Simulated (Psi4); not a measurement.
**C3H3 (SMILES [C]1=CC1) at UMP2/cc-pCVQZ (density fitting, density fitting for correlation, sweep point 7)**

What is the vertical ionisation energy of C3H3 at UMP2/cc-pCVQZ (density fitting, density fitting for correlation, sweep point 7)? 

The results are computed with Psi4 1.11.

## Step 1: Starting point

C3H3: 6 atoms, total charge 0, spin state doublet. As SMILES, `[C]1=CC1`. The shape is that of a GFN2-xTB optimisation.

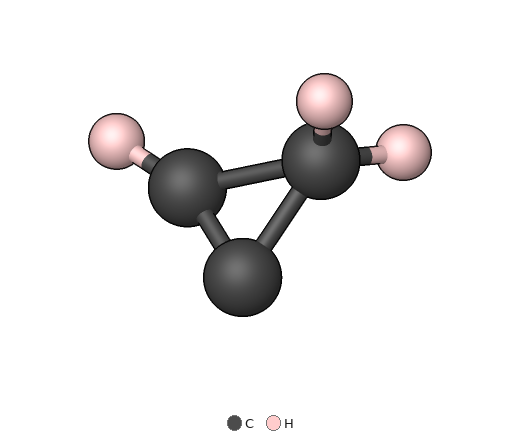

The structure, seen from a chosen angle (carbon dark grey, hydrogen pink).

## Step 2: A single-point energy at UMP2/cc-pCVQZ (density fitting, density fitting for correlation, sweep point 7)

Contents of input.inp:

```
memory 1600 MB

molecule {
  0 2
  C      1.32167445    -1.66605814     0.70059706
  C     -0.69494678    -1.48405862    -0.63239685
  C      0.52691234     1.00947280     0.46594977
  H     -2.25512357    -2.07461693    -1.74321566
  H     -0.40508169     1.94870448     2.02778952
  H      1.50658415     2.26655641    -0.81870495
  units bohr
  symmetry c1
}

set {
  reference uhf
  puream true
  scf_type df
  num_frozen_docc 0
  maxiter 100
}

E, wfn = energy('mp2/cc-pCVQZ', return_wfn=True)
```

Started as:

```sh
$ psi4 input.inp input.out -n 1
```

input.out:

```text
[...]
  Running in c1 symmetry.
[...]
  Nuclear repulsion =   57.503772292361077
[...]
  Multiplicity = 2
[...]
  Nalpha       = 11
  Nbeta        = 10
[...]
    Number of basis functions: 342
[...]
   @DF-UHF iter   1:  -115.15457109213528   -6.01387e-01   9.97052e-04 ADIIS/DIIS
[...]
   @DF-UHF iter  18:  -115.22374279215289   -2.20368e-10   7.16546e-09 DIIS
[...]
   @S^2 Observed:                9.221833449E-01
[...]
    Orbital Energies [Eh]
    ---------------------
    Alpha Occupied:
       1A    -11.274560     2A    -11.265865     3A    -11.248155
       4A     -1.174135     5A     -0.849392     6A     -0.758046
       7A     -0.619383     8A     -0.608990     9A     -0.523546
      10A     -0.385535    11A     -0.383807
    Alpha Virtual:
      12A      0.130527    13A      0.140634    14A      0.142083
      15A      0.172935    16A      0.184538    17A      0.222252
      18A      0.259899    19A      0.287641    20A      0.313619
      21A      0.330702    22A      0.349416    23A      0.418808
      24A      0.427531    25A      0.442812    26A      0.450362
[...]
  @DF-UHF Final Energy:  -115.22374279215289
   => Energetics <=
    Nuclear Repulsion Energy =             57.5037722923610772
    One-Electron Energy =                -267.9188532146134207
    Two-Electron Energy =                  95.1913381300994530
    Total Energy =                       -115.2237427921528905
  UHF NO Occupations:
  HONO-2 :    9  A 1.9923295
  HONO-1 :   10  A 1.9204104
[...]
 Multipole Moments:
 ------------------------------------------------------------------------------------
     Multipole            Electronic (a.u.)      Nuclear  (a.u.)        Total (a.u.)
 ------------------------------------------------------------------------------------
 L = 1.  Multiply by 2.5417464519 to convert [e a0] to [Debye]
 Dipole X            :          0.6447261           -1.0559214           -0.4111952
 Dipole Y            :         -1.7522957            1.9593376            0.2070419
 Dipole Z            :          0.2366983           -0.4889004           -0.2522021
 Magnitude           :                                                    0.5249321
[...]
```

Wall time 19 s (1 thread of Intel Xeon Platinum 8259CL at 2.50GHz (Skylake/Cascade Lake), shared host); peak memory 0.79 GiB.

## Step 3: The singlet cation at the same level

Contents of c3h3.dat:

```
memory 1600 mb

molecule m {
  1 1
  C      1.32167445    -1.66605814     0.70059706
  C     -0.69494678    -1.48405862    -0.63239685
  C      0.52691234     1.00947280     0.46594977
  H     -2.25512357    -2.07461693    -1.74321566
  H     -0.40508169     1.94870448     2.02778952
  H      1.50658415     2.26655641    -0.81870495
  units bohr
  symmetry c1
}

set globals {
  reference rhf
  puream true
  scf_type df
  num_frozen_docc 0
}

e_tot, wfn = energy('mp2/cc-pCVQZ', return_wfn=True)
```

Started as:

```sh
$ psi4 -n 1 c3h3.dat c3h3.out
```

c3h3.out:

```text
[...]
  Running in c1 symmetry.
[...]
  Nuclear repulsion =   57.503772292361077
[...]
  Multiplicity = 1
[...]
  Nalpha       = 10
  Nbeta        = 10
[...]
    Number of basis functions: 342
[...]
   @DF-RHF iter   1:  -114.78907711699691   -2.35893e-01   1.01151e-03 DIIS/ADIIS
[...]
   @DF-RHF iter  16:  -114.87709445449620   -1.83135e-10   5.71245e-09 DIIS
[...]
    Orbital Energies [Eh]
    ---------------------
    Doubly Occupied:
       1A    -11.608549     2A    -11.602145     3A    -11.570759
       4A     -1.474477     5A     -1.132228     6A     -1.031032
       7A     -0.915728     8A     -0.828713     9A     -0.796918
      10A     -0.666225
[...]
  @DF-RHF Final Energy:  -114.87709445449620
   => Energetics <=
    Nuclear Repulsion Energy =             57.5037722923610772
    One-Electron Energy =                -261.5081844010531995
    Two-Electron Energy =                  89.1273176541959202
    Total Energy =                       -114.8770944544962020
[...]
 Multipole Moments:
 ------------------------------------------------------------------------------------
     Multipole            Electronic (a.u.)      Nuclear  (a.u.)        Total (a.u.)
 ------------------------------------------------------------------------------------
 L = 1.  Multiply by 2.5417464519 to convert [e a0] to [Debye]
 Dipole X            :          0.6810826           -1.0559214           -0.3748387
 Dipole Y            :         -1.5936629            1.9593376            0.3656747
 Dipole Z            :          0.2796544           -0.4889004           -0.2092460
 Magnitude           :                                                    0.5639201
[...]
```

It took 15 s on 1 thread of Intel Xeon Platinum 8259CL at 2.50GHz (Skylake/Cascade Lake), shared host; peak memory 0.78 GiB.

## Step 4: Outcome

Level: UMP2/cc-pCVQZ (density fitting, density fitting for correlation, sweep point 7).

```
                                                                quantity          value
                                              doublet C3H3: total energy  -115.84852 Eh
doublet C3H3: HOMO energy (Hartree–Fock orbitals) (highest over α and β)      -10.41 eV
 doublet C3H3: LUMO energy (Hartree–Fock orbitals) (lowest over α and β)        1.52 eV
                                        doublet C3H3: correlation energy     -624.8 mEh
                         doublet C3H3: ⟨S²⟩ of the reference determinant          0.922
                                            singlet cation: total energy  -115.51391 Eh
                     singlet cation: HOMO energy (Hartree–Fock orbitals)      -18.13 eV
                     singlet cation: LUMO energy (Hartree–Fock orbitals)       -7.96 eV
                   singlet cation: HOMO–LUMO gap (Hartree–Fock orbitals)       10.17 eV
                                      singlet cation: correlation energy     -636.8 mEh
                      vertical ionisation energy (to the singlet cation)       9.105 eV
```

What this shows: Removing an electron at fixed nuclei costs 9.11 eV (879 kJ/mol). Only the singlet of the ionised species was computed; a triplet could lie lower. ⟨S²⟩ (doublet C3H3) is 0.92 where a pure doublet has 0.75: the reference is spin-contaminated.
